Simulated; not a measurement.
# Mg on Ti(0001): the work function

The potential energy of an electron, averaged over planes parallel to the surface, for a clean slab of Ti(0001) and one with Mg on its upper face (PBE). Zero is each slab's Fermi level.

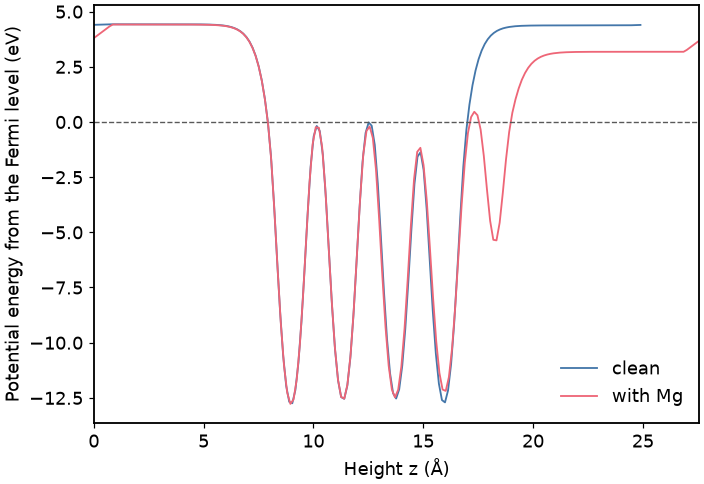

There is one Mg atom to 15.1 Å² of surface. Mg lowers the work function of the covered face from 4.37 to 3.18 eV; the bare lower face of the same slab stays at 4.41 eV. A drop means that the layer carries a dipole with its positive end outwards, of 0.10 e Å for each adsorbate. The slopes at the cell's edges are the counter-step of the dipole correction.

Unless a measurement is named, the values are calculated.

Run times and hardware (PBE, cutoff 420 eV), all on 4 threads of Arm Neoverse V1, shared host:

| run | formula | atoms | k-mesh | wall time |
| --- | --- | --- | --- | --- |
| relaxation of atoms | Ti | 4 | 12×12×1 | 9.6 s |
| relaxation of atoms and DOS | MgTi8 | 18 | 6×6×1 | 4.7 min |
